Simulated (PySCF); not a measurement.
**FGaH2 (SMILES [F][GaH2]): density, localisation and related maps**

Input

```
{"job": {"kind": "uv", "xc": "CAM-B3LYP", "basis": "def2-SVPD", "nstates": 8, "ntriplets": 3}, "charge": 0, "multiplicity": 1}
F     -1.122718    -1.180713    -0.002990
Ga     0.071534     0.073694    -0.005654
H      1.538050    -0.403725    -0.000854
H     -0.476632     1.515517    -0.013355
```

Command:

```sh
OMP_NUM_THREADS=1 python probes_run.py task.json out
```

Geometry: GFN2-xTB.

The calculation used CAM-B3LYP/def2-SVPD, SCF density, gas phase in PySCF 2.14.0.

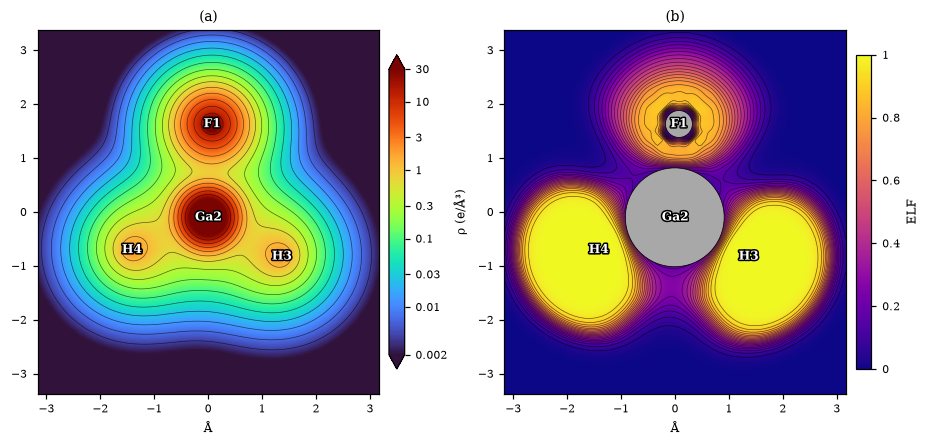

Figure 1. (a) electron density; (b) electron localisation function on the molecular plane. Grey discs cover the atomic cores in the ELF map.

### Describe what can be read from this map.

- Atoms in the plane: F, Ga and H.
- Ga–F (1.73 Å): the density is about 0.87 e/Å³ at the midpoint; the ELF peaks at about 0.80 in the valence shell of F, 0.5 Å from its nucleus, and is about 0.15 at the midpoint.
- Ga–H (1.54 Å): ρ at the midpoint is about 1 e/Å³; the ELF climbs to about 1 towards the hydrogen.
- The ELF also peaks beside F1, away from the bonds: lone-pair regions.

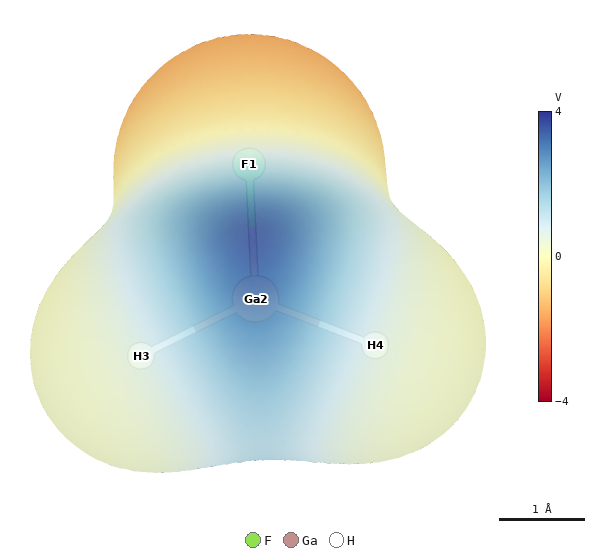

Figure 2. The electrostatic potential painted on the density surface at 0.002 e/bohr³, seen at a tilt; the colour scale runs from red (negative) to blue (positive).

### Where is the surface potential most negative and most positive?

The most negative region (about −1.5 V, or −35 kcal/mol for a unit charge) lies over F1, the most positive (about +3.5 V, or +81 kcal/mol for a unit charge) over Ga2.

### What dipole moment does the calculation give?

Its dipole moment is 2.22 D.

Timing: the TDDFT CAM-B3LYP/def2-SVPD run behind this (4 atoms in its input) took 4.5 s of wall time on one thread of Arm Neoverse V1, with a peak memory of 0.32 GiB. The host was shared with other jobs, which can slow a run.
